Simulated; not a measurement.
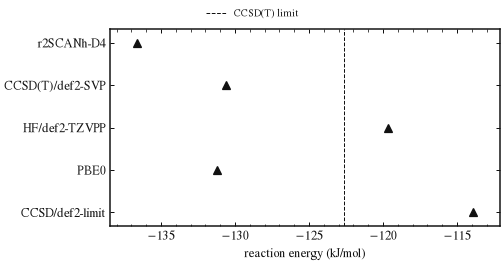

Electronic reaction energy of CH₆O₃Ti ([CH3][Ti]([OH])([OH])[OH]) + H₂S (S) → TiH₄SO₃ ([OH][Ti]([OH])([OH])[SH]) + CH₄ (C) (SMILES in brackets) at several levels (functionals in def2-TZVPP unless a basis is named), isolated molecules at PBE0-D4 triple-zeta geometries, minima by their frequencies, no zero-point or thermal terms. The line is frozen-core CCSD(T) at the basis limit (MP2 extrapolated from triple and quadruple zeta, plus CCSD(T) less MP2 in a smaller set). No dispersion term is added to PBE0. The distance of CCSD(T)/def2-SVP to the limit includes basis error.

### What do zero-point energy and temperature add?

Zero-point change 11.8 kJ/mol; at 298.15 K and 1 bar the CCSD(T) limit plus thermal terms gives an enthalpy of reaction of −112.6 and a free energy of −104.1 kJ/mol (harmonic PBE0-D4 modes, ideal gas).

### Give the values.

```csv
level,kJ/mol,less CCSD(T) limit
r2SCANh-D4,−136.6,−14.0
CCSD(T)/def2-SVP,−130.6,−7.9
HF/def2-TZVPP,−119.7,2.9
PBE0,−131.2,−8.6
CCSD/def2-limit,−113.9,8.8
CCSD(T) limit,−122.6,0.0
```

Note: no scalar relativity up to krypton; outer-core shells are correlated without core-valence functions, which makes the correlated values less sure.
